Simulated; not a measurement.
# The network of 50HfO₂–50SiO₂ (mol %) glass

A 50HfO₂–50SiO₂ (mol %) glass at 5.20 g/cm³. 84 atoms were melted at 5000 K with the pair potential of Pedone and co-workers (2006) and cooled to 300 K at 50 K/ps; then Hf took the place of Zr. After that the atoms were relaxed with PBE in the fixed cell. The density is an input, not a result. At this density PBE finds a pressure of −3.9 GPa: the cell would rather shrink.

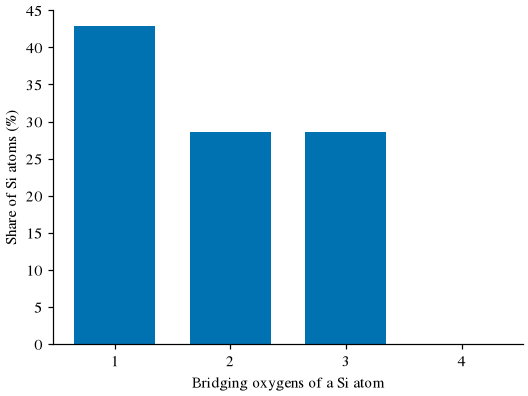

All 14 Si atoms have four oxygen neighbours. Bonds to Hf aren't counted here. An oxygen bridges where it is bound to two or more Si atoms: 13 of the 56 oxygens do, 30 hang on one such atom and 13 on none. On average a Si atom has 1.86 bridging oxygens. Neighbouring units (each a Si atom with its oxygens) share one corner each, never an edge.

Values given without a source come from calculations.

The run (relaxation of atoms, PBE, HfSiO4, 84 atoms, k-mesh 1×1×1, cutoff 420 eV) took 12 min on 4 threads of Intel Xeon at 2.50GHz (Skylake/Cascade Lake), shared host.
